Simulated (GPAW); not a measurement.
## CO/Pt(100): dipole along the normal against field, fitted and tested on a withheld row

System: CO/Pt(100), 4 Pt, 1 C and 1 O in the cell. Cell as run: a = 2.772, b = 2.772, c = 25.848 Å, angles 90.0, 90.0, 90.0°, 6 atoms. From the study “Screening of a field by CO/Pt(100)”.

Method: GPAW, PAW setups; slab in vacuum, relaxation; induced dipole against applied field (GPAW 26.7.0). Settings shared by all rows: cutoff 500 eV. The in-plane lattice was kept as typed, which isn't the functional's own and leaves some strain; spin-orbit coupling and temperature are left out.

Results; the value marked ? is withheld:

```tsv
field (V/Å)	dipole along the normal (e·Å)
-0.2	-0.1348
-0.1	-0.0908
-0.05	-0.0687
0	-0.0465
0.05	?
0.1	-0.0026
0.2	0.0415
0.3	0.0857
```

What dipole along the normal should the row at field = 0.05 V/Å hold? Fit a suitable law to the other rows.

**Law.** In a weak field the induced dipole is proportional to the field, so the points should lie on a straight line whose intercept is the permanent dipole. In symbols, p = c0 + c1 F, with dipole along the normal in e·Å.

**Fit.** Least squares on 7 rows: the means are 0.0357143 for F and -0.0308857 for the value; the sums about the means are Sxx = 0.183571 and Sxy = 0.0809464. So c1 = Sxy/Sxx = 0.440953 and c0 = -0.0308857 − c1 × 0.0357143 = -0.046634.

```tsv
field (V/Å)	computed	fit	computed − fit
-0.2	-0.1348	-0.13482	0.00002
-0.1	-0.0908	-0.09073	-0.00007
-0.05	-0.0687	-0.06868	-0.00002
0	-0.0465	-0.04663	0.00013
0.1	-0.0026	-0.00254	-0.00006
0.2	0.0415	0.04156	-0.00006
0.3	0.0857	0.08565	0.00005
```

The slope, 0.441 e Å²/V, is the response of the cell; times 14.40 eV Å it is a polarisability volume α of 6.35 Å³. Over the cell's area of 7.683 Å², 4πα/A = 10.4 Å, which in a slab model is d (1 − 1/ε).

**Prediction.** At field = 0.05 V/Å the law predicts -0.02459 e·Å. The computed value is -0.0246 e·Å, within one unit of its last digit of the prediction. The row lies between fitted rows, so this is an interpolation. The miss is of the size of the rounding of the printed values.

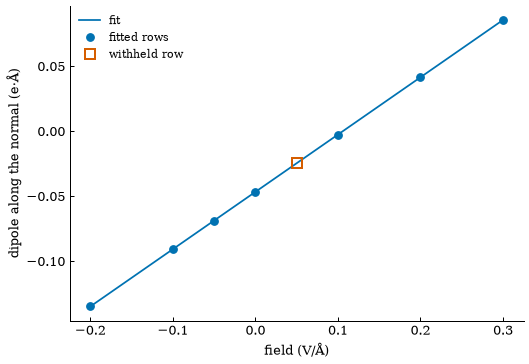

The rows, the fitted law and the withheld row.

Wall times in the study that this comes from, which may hold more runs than are used here (GPAW, whole script, PBE, Pt4CO, 6 atoms, k-mesh 11×11, cutoff 500 eV): 8 runs, 4.8 to 14 min each, on 1 thread of Arm Neoverse V2, shared host.

[Logs are printed without paths, hosts, clocks, repeated set-up lines and the standing remarks that a program may print on its own settings, such as how far it seeks lower states.]

[Hosts, paths, dates, database ids (printed as entryN), source tags and the programs' standing remarks are cut or masked in the printed files.]
